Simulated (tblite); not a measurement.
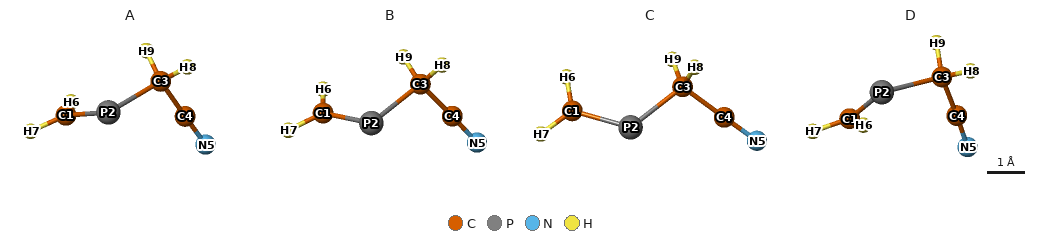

4 geometries from one relaxation of C$_{3}$H$_{4}$NP, in shuffled order. A ball-and-stick model, seen face on.

Computed with tblite, GFN2-xTB geometry optimisation, gas phase. 

Q: Put them in the order of the run, from the start to the converged end.

A: C, B, A, D. They are steps 0, 61, 76, 108, at +0.578 eV, +0.046 eV, +0.022 eV relative to the last. H6 moves most after the best rigid fit: 1.78 Å. By element the largest moves are H 1.78 Å, N 1.41 Å, P 1.20 Å, C 0.75 Å. Among the contacts that change: C3–C4 1.495 → 1.429 Å, P2–C3 1.847 → 1.898 Å, C3–H9 1.118 → 1.094 Å, C1–H7 1.094 → 1.077 Å. Bond angles that change, for instance: C1–P2–C3 120.6° → 101.5°, P2–C1–H6 117.7° → 124.6°, P2–C3–H9 112.9° → 108.2°. Groups turn about P2–C3 by about 100°. The energy falls by 0.578 eV in 108 geometry steps. The run took 0.58 s on 1 thread of Intel(R) Xeon(R) Platinum 8488C, with other jobs on the host.
